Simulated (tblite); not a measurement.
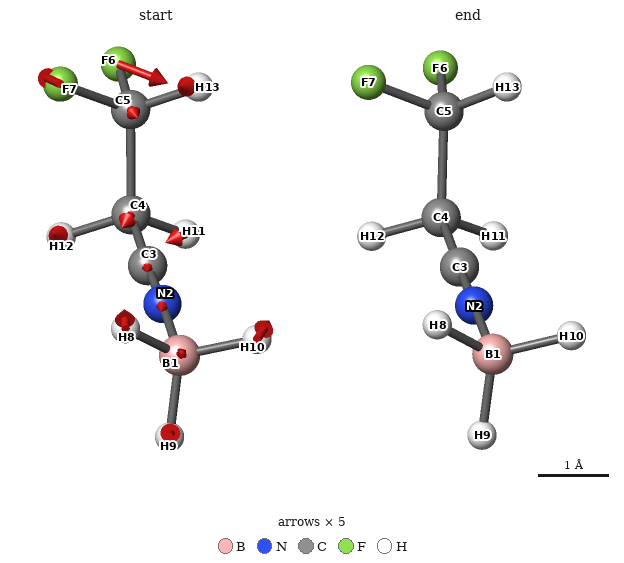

The structure of C3H6BF2N before (left) and after (right) a relaxation, at one scale. The red arrows give the displacements, magnified 5 times.

Style: ball-and-stick. Shown from a free direction.

The calculation used tblite, GFN2-xTB geometry optimisation, gas phase. 

### What changed between the two?

The energy falls by 0.174 eV in 53 geometry steps. The largest move after the best rigid fit is that of F6, 0.16 Å. By element the largest moves are F 0.16 Å, H 0.14 Å, C 0.07 Å, N 0.03 Å, B 0.03 Å. Among the contacts that change: B1–N2 1.495 → 1.454 Å, C5–F6 1.386 → 1.352 Å, C3–C4 1.472 → 1.439 Å, C4–H12 1.125 → 1.096 Å. Bond angles that change, for instance: N2–B1–H9 109.8° → 105.7°, H8–B1–H10 109.3° → 113.2°, N2–B1–H8 109.4° → 105.6°.

The GFN2-xTB geometry optimisation behind this (13 atoms in its input) took 0.24 s of wall time on one thread of Arm Neoverse V1, with a peak memory of 0.18 GiB. The host was shared, so the time is rough.
